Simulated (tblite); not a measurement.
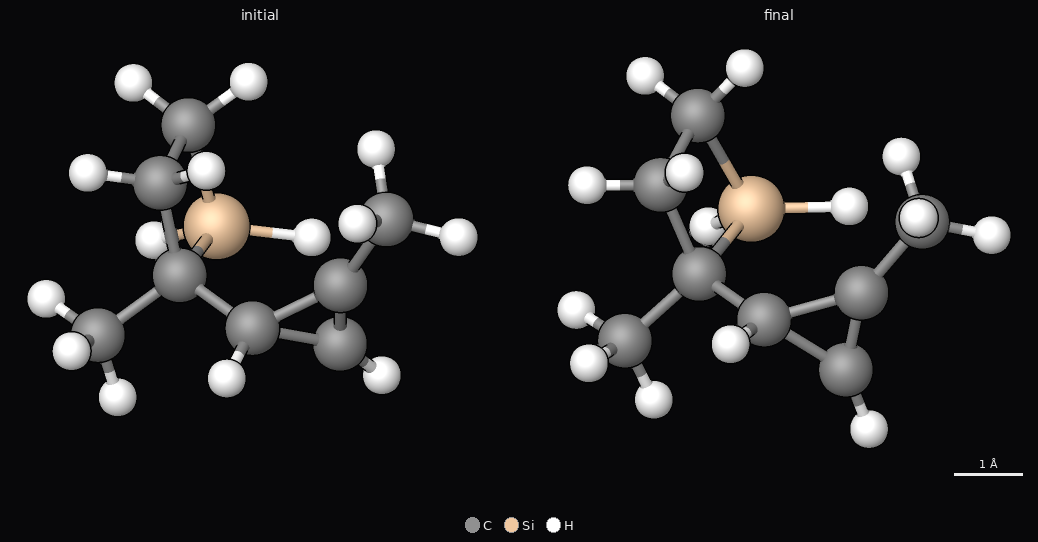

The structure of C₈H₁₄Si before (left) and after (right) a relaxation, at one scale.

Style: ball-and-stick. Shown at a tilt.

The calculation used tblite, GFN2-xTB geometry optimisation, gas phase. 

### Summarise the run.

Over 118 geometry steps the energy falls by 53.9 kJ/mol. The largest move after the best rigid fit is that of an H atom, 1.16 Å. By element the largest moves are H 1.16 Å, C 0.60 Å, Si 0.38 Å. Some distances before and after: C–Si 1.866 → 1.925 Å, C–Si 1.861 → 1.909 Å, C–C 1.512 → 1.466 Å, C–C 1.508 → 1.554 Å. Bond angles that change, for instance: C–C–H 152.3° → 145.0°, C–C–H 143.7° → 150.8°, H–C–H 114.0° → 107.8°. Groups turn about C–C by about 30°, C–C by about 30°.

The GFN2-xTB geometry optimisation behind this (23 atoms in its input) took 0.9 s on one thread of Intel Xeon 6975P-C, with a peak memory of 0.18 GiB. The host was shared with other jobs.
